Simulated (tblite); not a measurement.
## Run report: CH5P, frequency calculation

- system: CH5P
- method: GFN2-xTB harmonic vibrations, gas phase (tblite 0.8.0)

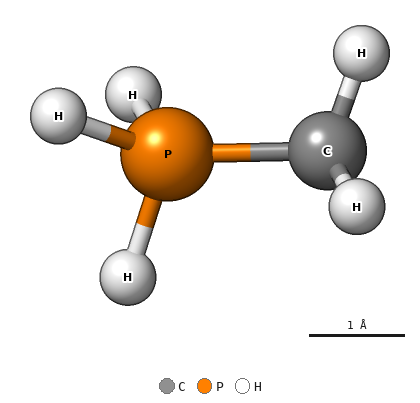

The input geometry (ball-and-stick view, seen at a tilt). Bond lengths as drawn: C–H 1.09 Å, C–P 1.69 Å and H–P 1.38 to 1.43 Å.

Input:
```
{"job": {"kind": "ir", "xc": "GFN2-xTB", "basis": "xTB"}, "charge": 0, "multiplicity": 1}
C      1.103499    -0.058413    -0.300208
P     -0.549552     0.055691     0.044207
H      1.672150     0.651728     0.296641
H      1.459709    -1.076327    -0.155696
H     -1.407601    -0.133599     1.168146
H     -1.008235     1.315302    -0.282971
H     -1.263303    -0.744573    -0.824274
```

The first line tells a small driver script what to run in tblite; the rest is the geometry in Å.

Run as:
```bash
OMP_NUM_THREADS=1 python <driver script> task.json out
```

Output:
```
mode    cm-1     km/mol
  1     407.6     18.40
  2     603.1      3.03
  3     613.9     17.95
  4     767.4     81.80
  5     939.4      9.66
  6     966.1      0.50
  7    1018.2     31.25
  8    1147.9      6.86
  9    1154.2    221.91
 10    1377.8      4.08
 11    2052.9    303.86
 12    2394.5    108.31
 13    2427.7    119.09
 14    2968.4     15.31
 15    2980.9     29.92
ZPE 130.514  H(298)-E 142.723  G(298)-E 67.047 kJ/mol  S 253.82 J/(mol K)
```

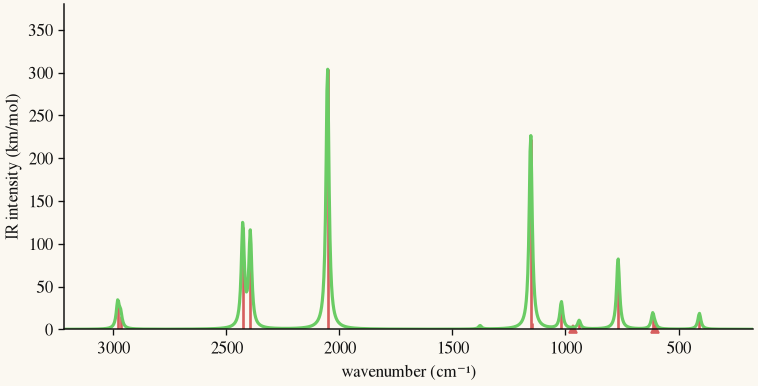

Harmonic infrared spectrum, unscaled: sticks (degenerate modes added up, dark ones marked on the axis) with a Lorentzian envelope of 16 cm⁻¹ full width, scaled to the tallest stick. 15 modes from 408 to 2981 cm⁻¹, none imaginary. The strongest line is at 2053 cm⁻¹ (304 km/mol). All modes, in cm⁻¹ (km/mol): 408 (18.4), 603 (3.0), 614 (17.9), 767 (82), 939 (9.7), 966 (0.5), 1018 (31), 1148 (6.9), 1154 (222), 1378 (4.1), 2053 (304), 2394 (108), 2428 (119), 2968 (15.3), 2981 (30).

Summary:

- outcome: converged
- total energy: −193.9675 eV
- zero-point energy: 31.1940 kcal/mol
- hardware: 1 CPU thread, shared host
- peak memory: 0.19 GiB

Time and hardware: the GFN2-xTB harmonic vibrations run behind this (7 atoms in its input) took 0.16 s on one thread of Arm Neoverse N1. The machine was shared with other jobs, which can slow a run.
